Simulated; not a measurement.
Al2F2H6N2

```xyz
12

Al   -0.2327    0.8097   -1.4365
Al   -1.6284    0.1317    0.8986
F    -1.0675    1.3681   -2.7687
F     1.4276    0.6555   -1.4948
N    -0.7732    1.7556    0.1496
N    -1.0420   -0.7962   -0.7520
H     0.0024    2.1277    0.6997
H    -1.4078    2.5365   -0.0244
H    -3.2097    0.3050    0.8794
H    -0.7807   -0.3953    2.1374
H    -0.3865   -1.5653   -0.6049
H    -1.7974   -1.1644   -1.3320
```

Geometry: PBE0-D4/def2-SVP.

These are results of isolated molecule in a Gaussian basis; Kohn-Sham density functional theory, functional PBE0, not measurements.

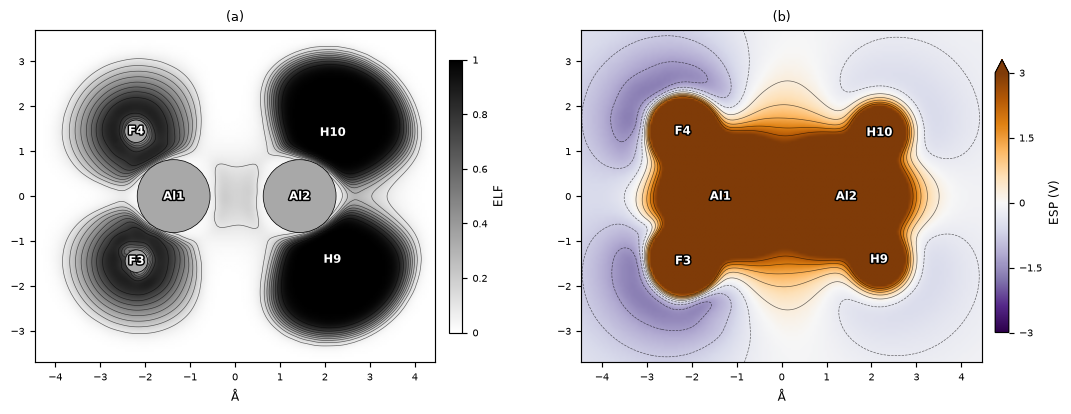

Figure 1. (a) electron localisation function; (b) molecular electrostatic potential on the plane of atoms H9, Al2 and H10. Grey discs cover the atomic cores in the ELF map.

Question: Read the bonding off the picture.

Answer:
- The plane passes through Al, F and H nuclei.
- Al–F (1.67 Å): the ELF peaks at about 0.85 in the valence shell of F, 0.6 Å from its nucleus, and is about 0.30 at the midpoint.
- Al–H (1.59 Å): the ELF climbs to about 1 towards the hydrogen.
- The ELF also peaks beside F3 and F4, away from the bonds: lone-pair regions.
- In this plane, outside the dense part of the molecule, the potential is most negative (−1.7 V) near F3 and F4.

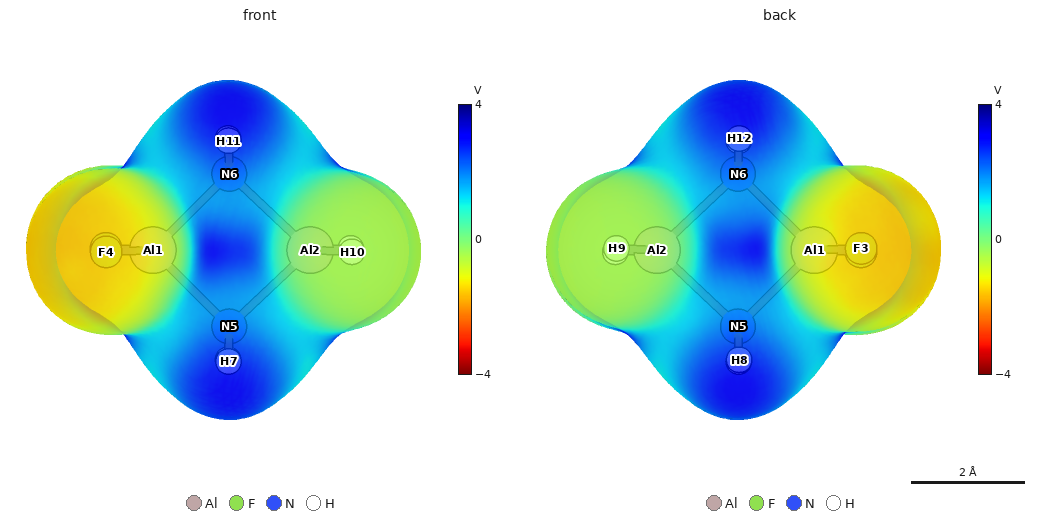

Figure 2. The electrostatic potential painted on the density surface at 0.004 e/bohr³, seen from the front and from behind; red is negative and blue positive.

Question: Describe the electrostatic potential map.

Answer: The most negative region (about −1.6 V, or −37 kcal/mol for a unit charge) lies over F3 and F4, the most positive (about +3.5 V, or +81 kcal/mol for a unit charge) over Al1.

Question: What dipole moment does the calculation give?

Answer: Its dipole moment is 1.79 D.

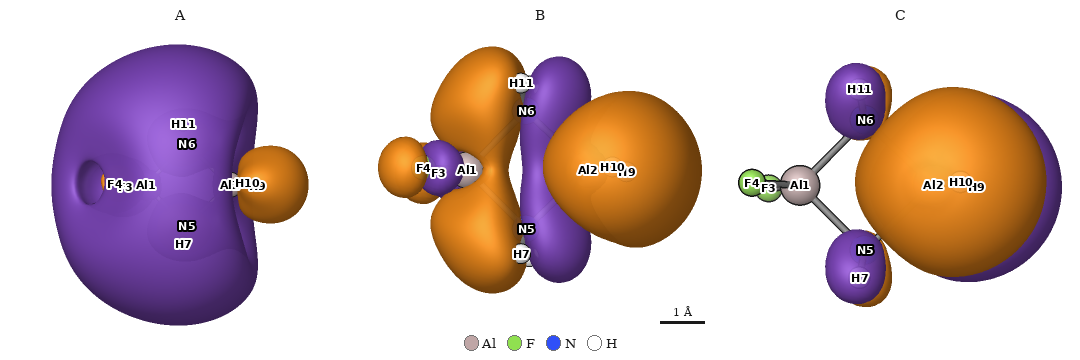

Figure 3. Three frontier orbitals at ±0.03 Å⁻³ᐟ² (orange and purple are the two phases), in no order.

Question: Which picture is the HOMO−1, the HOMO and the LUMO?

Answer: B is the HOMO−1 (−9.00 eV). Its weight (Hirshfeld) is mainly on Al2 (about 25 %), H9 (about 15 %), H10 (about 15 %), N5 (about 15 %) and N6 (about 15 %). C is the HOMO (−8.32 eV). It lies mainly on Al2 (about 35 %), H9 (about 30 %) and H10 (about 30 %). A is the LUMO (−0.48 eV). Its weight (Hirshfeld) is mainly on Al1 (about 30 %), Al2 (about 15 %), H7 (about 10 %), H8 (about 10 %), H11 (about 10 %) and H12 (about 10 %).

Question: What is the HOMO–LUMO gap?

Answer: 7.84 eV between the orbital energies.

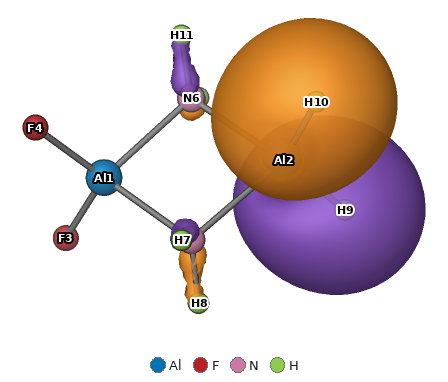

Figure 4. The HOMO at ±0.08 Å⁻³ᐟ² (orange and purple are the two phases), seen at an oblique angle.

Question: What is the character of this orbital?

Answer: It lies mainly on Al2 (about 35 %), H9 (about 30 %) and H10 (about 30 %). Its energy is −8.32 eV.

Time and hardware: the run behind this (12 atoms in its input) took 8.1 s of wall time on 2 threads of Arm Neoverse V1. Command: `dft run input.yaml --threads 2 --pin off --max-ram 5220MiB --events-out events.jsonl --progress --plain --runs-dir runs`. The host was shared with other jobs. The program was a development build.
